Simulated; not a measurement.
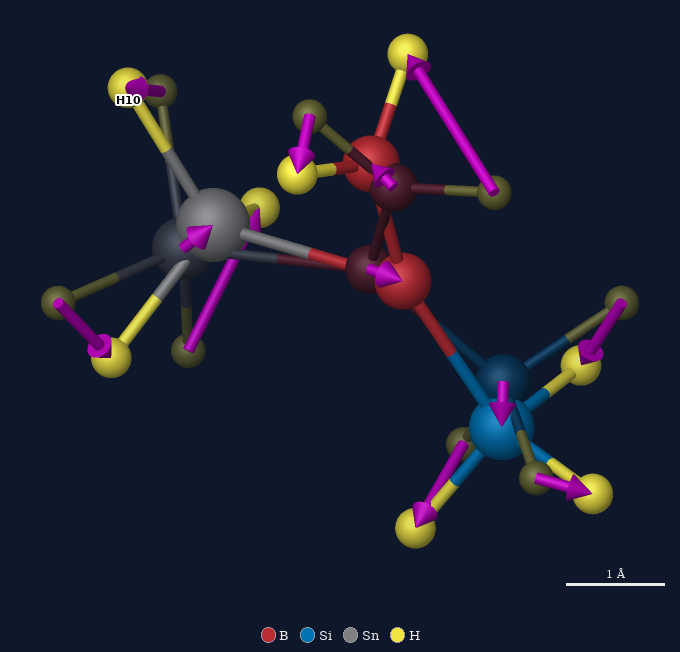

This is a relaxation of B$_{2}$SnSiH$_{8}$ (coarse preliminary run). The starting structure is drawn faded, the final one solid; purple arrows show the displacements, at their true length. The two geometries are superimposed by the best rigid fit.

A ball-and-stick model, seen from a free direction.

The start comes from a force field.

These are results of RKS PBE-D4/def2-SVP, not measurements. Set-up: force threshold 0.03 eV/Å; at most 200 steps.

Q: Atoms of which element are displaced furthest, and by how much?

A: Hydrogen: up to 1.99 Å, against 0.47 Å for silicon.

Q: What happened in the run?

A: Over 22 accepted moves (23 points after the start) the energy falls by 1.649 eV. The largest force component goes from 2.8 to 0.011 eV/Å. The line search rejected the trial step at point 10 of the run, counted from 0. The largest move after the best rigid fit is that of an H atom, 1.99 Å. Largest moves by element: H 1.99 Å, Si 0.47 Å, Sn 0.43 Å, B 0.43 Å. Among the contacts that change: B–Sn 2.241 → 2.355 Å, H–Si 1.409 → 1.505 Å, B–Si 1.921 → 1.996 Å, H–Sn 1.804 → 1.731 Å. Bond angles that change, for instance: B–B–Si 119.8° → 159.1°, B–B–Sn 120.4° → 86.8°, B–Sn–H 109.9° → 119.3°. Among other motions, groups turn about B–B by about 85°, B–Sn by about 55°, B–Si by about 30°. The run took about 110 core-seconds on a shared host.
